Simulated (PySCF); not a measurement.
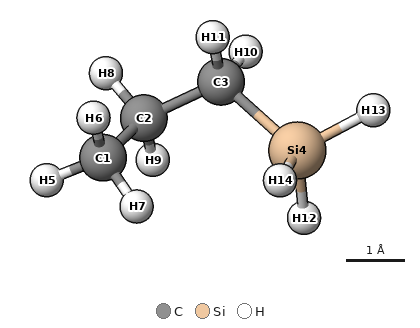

Fig. 1: The structure as given in the input (ball-and-stick view, seen at a tilt; atoms are numbered from 1 in the order of the input). Bond lengths as drawn: C–C 1.52 to 1.53 Å, C–H 1.10 to 1.11 Å, C–Si 1.89 Å and H–Si 1.50 Å.

NMR shielding calculation, with input and output: C3H10Si

System: C3H10Si, SMILES CCC[SiH3].
Method: GIAO PBE0/pcSseg-1 NMR shielding, non-relativistic, gas phase (PySCF 2.14.0).

The geometry comes from this level: PBE0-D3(BJ)/def2-SVP. Figures and captions count atoms from 1; the log counts them from 0 in places.

The input
```
{"job": {"xc": "PBE0", "basis": "pcSseg-1", "kind": "nmr", "pop": true}, "charge": 0, "multiplicity": 1}
C     -1.626780     0.386743     0.345566
C     -0.836835    -0.574123    -0.530296
C      0.582815    -0.103690    -0.854555
Si     1.736701     0.116922     0.627354
H     -2.654901     0.028909     0.507126
H     -1.689338     1.386809    -0.113711
H     -1.163645     0.512457     1.338038
H     -1.385206    -0.737710    -1.474304
H     -0.790113    -1.562025    -0.039178
H      1.072249    -0.823346    -1.533864
H      0.552629     0.853829    -1.405779
H      1.682862    -1.092832     1.509870
H      3.143060     0.296425     0.148226
H      1.375824     1.311160     1.453341
```

The first line tells a small driver script what to run in PySCF; the rest is the geometry in Å.

Command:
```bash
OMP_NUM_THREADS=1 python <driver script> task.json out
```

Log
```
coarse grid: 11088 points
cycle   1  E = -409.4666310243  dE = -5.235e-02  |g| = 3.459e-01  |ddm| = 3.020e+00
cycle   2  E = -409.4543215880  dE =  1.231e-02  |g| = 4.100e-01  |ddm| = 6.423e-01
cycle   3  E = -409.4990186833  dE = -4.470e-02  |g| = 2.746e-02  |ddm| = 3.678e-01
cycle   4  E = -409.4991729000  dE = -1.542e-04  |g| = 1.224e-02  |ddm| = 3.513e-02
cycle   5  E = -409.4992069733  dE = -3.407e-05  |g| = 3.345e-03  |ddm| = 1.137e-02
cycle   6  E = -409.4992095426  dE = -2.569e-06  |g| = 4.053e-04  |ddm| = 2.697e-03
final grid: 99272 points
cycle   7  E = -409.5229525626  dE = -1.866e-05  |g| = 6.746e-03  |ddm| = 1.751e-02
cycle   8  E = -409.5229461038  dE =  6.459e-06  |g| = 8.374e-03  |ddm| = 1.234e-02
cycle   9  E = -409.5229645038  dE = -1.840e-05  |g| = 3.215e-04  |ddm| = 6.973e-03
cycle  10  E = -409.5229645224  dE = -1.855e-08  |g| = 1.312e-04  |ddm| = 3.520e-04
cycle  11  E = -409.5229645265  dE = -4.103e-09  |g| = 2.552e-05  |ddm| = 1.123e-04
cycle  12  E = -409.5229645266  dE = -1.496e-10  |g| = 4.650e-06  |ddm| = 2.968e-05
```

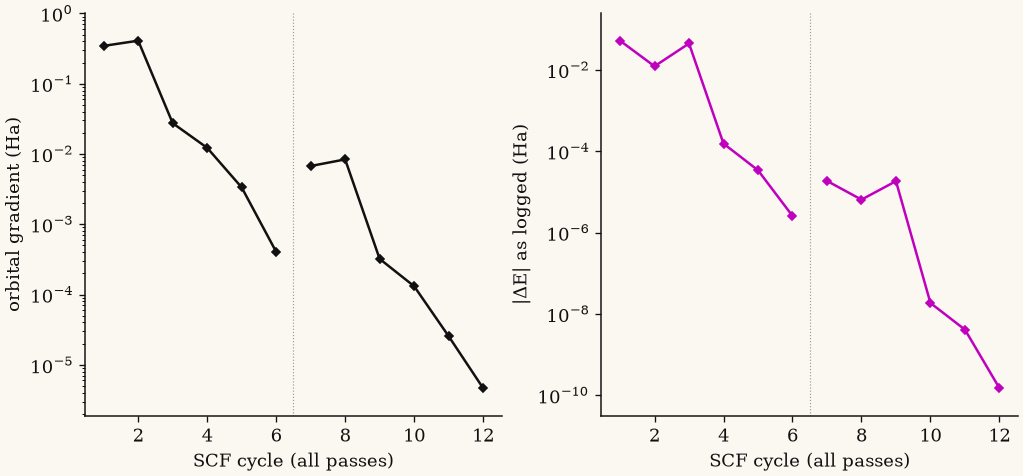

Fig. 2: Convergence of the self-consistent field: orbital gradient and size of the energy change against the SCF cycle. The dotted line marks the change from a coarse to the final integration grid. The first 6 cycles use a coarse grid, the final grid takes over at cycle 7, and the field converges after 12 cycles in all.

```
converged SCF energy = -409.5229645266

GIAO shielding tensors (ppm)
atom      isotropic    diamagn.    paramagn.     s11        s22        s33       span
  0 C      167.872     248.008     -80.136    156.741    164.323    182.553     25.811
  1 C      162.070     245.687     -83.617    156.086    160.569    169.556     13.470
  2 C      173.850     251.561     -77.711    159.030    170.521    191.999     32.969
  3 Si     418.402     879.425    -461.023    381.783    406.047    467.376     85.593
  4 H       30.116      28.693       1.424     25.747     27.259     37.344     11.598
  5 H       30.542      30.153       0.388     26.838     28.405     36.382      9.545
  6 H       30.217      30.776      -0.559     25.602     29.917     35.131      9.529
  7 H       29.513      29.926      -0.413     23.948     28.324     36.266     12.318
  8 H       29.982      30.939      -0.957     25.646     28.696     35.604      9.958
  9 H       30.325      30.493      -0.169     24.999     28.524     37.452     12.453
 10 H       30.663      31.175      -0.513     26.486     28.957     36.545     10.059
 11 H       27.530      28.862      -1.331     24.563     25.668     32.361      7.798
 12 H       27.426      28.326      -0.901     24.287     25.140     32.850      8.564
 13 H       27.257      28.968      -1.711     23.794     26.202     31.774      7.980
```

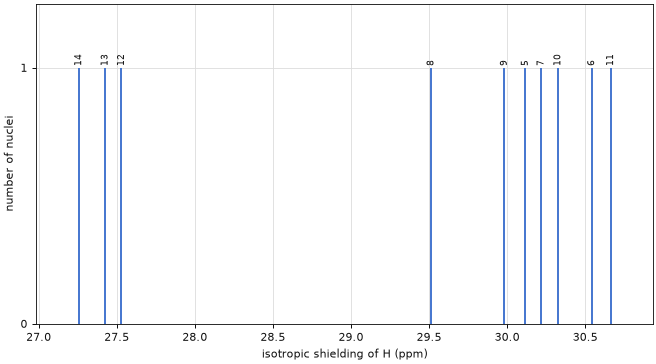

Fig. 3: Isotropic shieldings of the hydrogen nuclei in this fixed geometry, labelled by atom number; shielding grows to the right, so chemical shift grows to the left. The least shielded is H14 (27.3 ppm), the most shielded H11 (30.7 ppm).

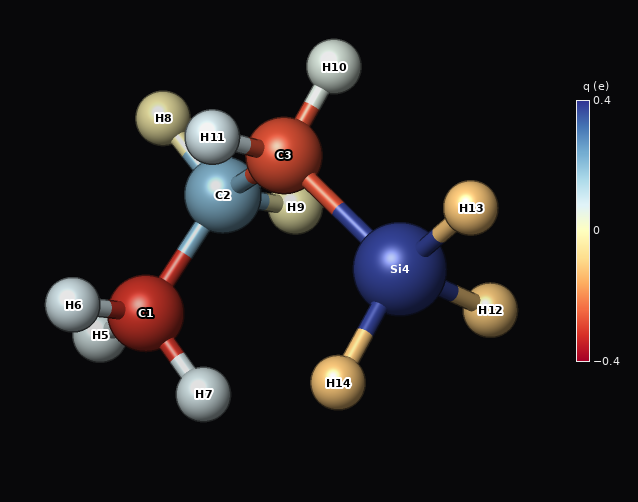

Fig. 4: ESP-fitted charges, as the colour of each atom (ball-and-stick view, seen at a tilt; atoms are numbered from 1 in the order of the input). By element: C −0.31 to +0.21, Si +0.38 and H −0.11 to +0.08 e.

Results in brief

```csv
quantity,value
outcome,converged
total energy,−409.522965 hartree
HOMO,−8.44 eV
LUMO,0.95 eV
dipole moment,0.89 D
"isotropic shielding, C",162.1 to 173.8 ppm
"isotropic shielding, Si",418.4 ppm
"isotropic shielding, H",27.3 to 30.7 ppm
hardware,"1 CPU thread, shared host"
wall time,7 s
peak memory,0.72 GiB
```

Hardware: one thread of Intel Xeon 6975P-C. The machine was shared with other jobs.
